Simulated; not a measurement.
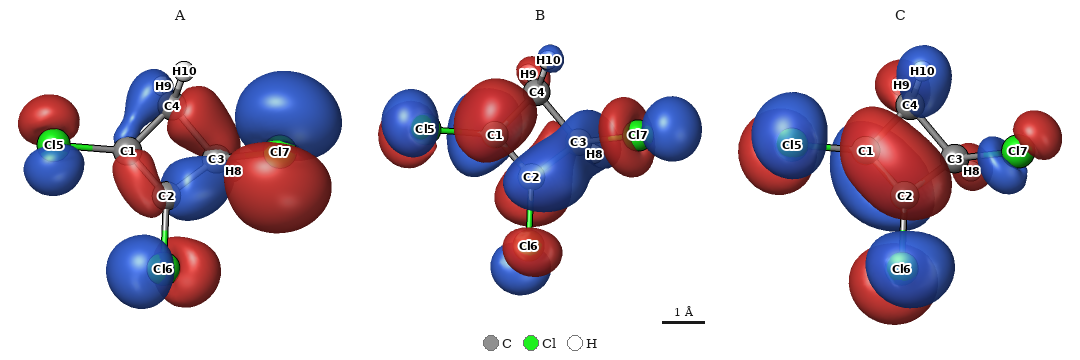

Figure 1: C4H3Cl3 (SMILES ClC1=C(Cl)[C@H](Cl)C1). Three frontier orbitals at ±0.08 Å⁻³ᐟ² (red and blue are the two phases), in no order.

Geometry: B3LYP-D3(BJ)/def2-SVP.

The calculation used isolated molecule in a Gaussian basis; Kohn-Sham density functional theory, functional PBE0.

Input file:

```
crystal:
  periodic: [false, false, false]
  atoms:
    - {symbol: C, position_ang: [-0.603096, 0.176873, -0.562896]}
    - {symbol: C, position_ang: [0.047745, 0.498340, -1.696618]}
    - {symbol: C, position_ang: [-0.407698, 1.932566, -1.663449]}
    - {symbol: C, position_ang: [-1.119534, 1.578310, -0.313043]}
    - {symbol: Cl, position_ang: [-0.835707, -1.279577, 0.299982]}
    - {symbol: Cl, position_ang: [1.009565, -0.347269, -2.823803]}
    - {symbol: Cl, position_ang: [0.894664, 3.172324, -1.564620]}
    - {symbol: H, position_ang: [-1.080694, 2.235487, -2.476987]}
    - {symbol: H, position_ang: [-2.214603, 1.697704, -0.314904]}
    - {symbol: H, position_ang: [-0.679360, 2.093260, 0.552777]}
basis:
  gaussian:
    orbitals: def2-SVPD
hamiltonian:
  xc: pbe0
output: {forces: true, orbitals: {seedname: orbitals}}
```

Launched as:

```sh
dft run input.yaml --threads 2 --pin off --max-ram 4350MiB --events-out events.jsonl --progress --plain --runs-dir runs
```

Which picture is the HOMO−1, the HOMO and the LUMO?

Answer. A is the HOMO−1 (−8.77 eV). By Hirshfeld shares it lies mainly on Cl7 (about 65 %), Cl6 (about 10 %) and C3 (about 10 %). C is the HOMO (−7.52 eV). By Hirshfeld shares it lies mainly on C2 (about 25 %), C1 (about 20 %), Cl6 (about 20 %) and Cl5 (about 20 %). B is the LUMO (−0.96 eV). It lies mainly on C1 (about 30 %), C2 (about 25 %), Cl5 (about 10 %), Cl7 (about 10 %), Cl6 (about 10 %) and C3 (about 10 %).

What is the HOMO–LUMO gap?

Answer. 6.56 eV between the orbital energies.

Run time: the run behind this (10 atoms in its input) took 8.7 s on 2 threads of Arm Neoverse V1. The host was shared with other jobs. The program was a development build.
